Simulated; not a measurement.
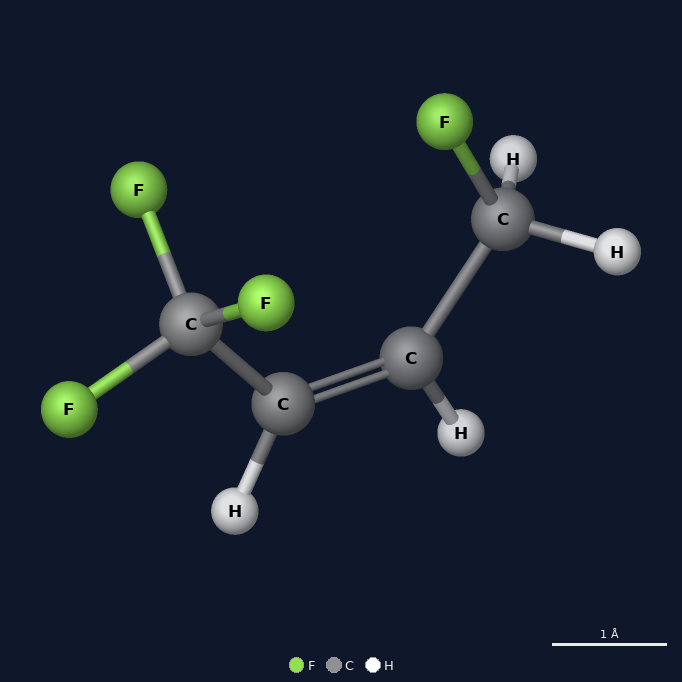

The picture shows the input geometry.

Input:

```yaml
crystal:
  periodic: [false, false, false]
  atoms:
    - {symbol: F, position_ang: [-0.062215, 1.789126, -0.640460]}
    - {symbol: C, position_ang: [1.134577, 1.175244, -0.393606]}
    - {symbol: C, position_ang: [1.015182, -0.218900, 0.100360]}
    - {symbol: C, position_ang: [-0.049874, -0.968968, 0.344828]}
    - {symbol: C, position_ang: [-1.495764, -0.601622, 0.183812]}
    - {symbol: F, position_ang: [-1.824854, -0.301584, -1.076660]}
    - {symbol: F, position_ang: [-1.866555, 0.425140, 0.955343]}
    - {symbol: F, position_ang: [-2.255667, -1.651278, 0.543581]}
    - {symbol: H, position_ang: [1.721667, 1.178878, -1.320917]}
    - {symbol: H, position_ang: [1.682559, 1.772843, 0.346154]}
    - {symbol: H, position_ang: [1.986207, -0.674554, 0.283377]}
    - {symbol: H, position_ang: [0.091638, -1.979526, 0.708088]}
basis:
  gaussian: {orbitals: def2-SVP}
hamiltonian: {xc: {name: BLYP}, dispersion: d4}
md: {timestep: 1 fs, n_steps: 50, ensemble: nvt_langevin, temperature: 1500, initial_velocities: maxwell_boltzmann, friction: 0.01, seed: 225}
```

Command:

```sh
dft run in.yaml --threads 4 --pin off --events-out ev --progress --plain --max-ram 11315MiB
```

What the program printed (its end):

```
mean field -15064.65530694 eV, -553.6158713399 hartree, gradient 2.4e-5 eV, S^2 0.000000; 1 other end points of the search recorded, 0 dependent functions left out
the calculation of the forces begins
reference -15064.65557576 eV, -553.6158812190 hartree; 32, 32 occupied and 100, 100 virtual orbitals, 1456 factors
md step    50: t =    50.00 fs  T =   790.0 K  F+E_penalty+E_count = -15065.23219708 eV  E_kin = 1.225323 eV  (32 SCF iters, 5 dispersion substeps)
Total energy: -15065.23246591 eV, -553.6370815408 hartree
Atom 0 at    -0.417192     1.577444    -0.344527 Å, force     1.913647     0.585032    -0.509052 eV/Å
Atom 1 at     0.851561     0.962430    -0.619856 Å, force    -0.974274    -0.242150    -1.956479 eV/Å
Atom 2 at     0.994484    -0.226502     0.274626 Å, force     2.467739     0.842090     0.048862 eV/Å
Atom 3 at    -0.064516    -0.874805     0.674922 Å, force    -3.124173    -2.220652     1.108909 eV/Å
Atom 4 at    -1.502370    -0.628493     0.129974 Å, force     1.687281     2.297994     1.413032 eV/Å
Atom 5 at    -1.424215    -0.322399    -1.179535 Å, force    -0.686929     0.418685    -0.562662 eV/Å
Atom 6 at    -2.105753     0.369506     0.968612 Å, force     0.512383    -0.608976    -1.332130 eV/Å
Atom 7 at    -2.338084    -1.604615     0.202130 Å, force    -1.269490    -2.750951     0.512122 eV/Å
Atom 8 at     0.934836     0.728800    -1.796993 Å, force    -0.294466     0.312313     2.090952 eV/Å
Atom 9 at     1.656642     1.636491    -0.377547 Å, force     0.594065     1.055958     0.124885 eV/Å
Atom 10 at     2.013152    -0.417918     0.761241 Å, force    -1.073290     0.107219    -0.672591 eV/Å
Atom 11 at    -0.066322    -1.652219     1.470364 Å, force     0.247508     0.203438    -0.265847 eV/Å
Dipole moment:     0.669568    -0.206468    -0.000177 e Å
```

The calculation finished and met its thresholds.

A run of the calculation behind this (12 atoms in its input) took 80 s of wall time on 4 threads of Arm Neoverse V2. The host was shared with other jobs. The program was a development build.
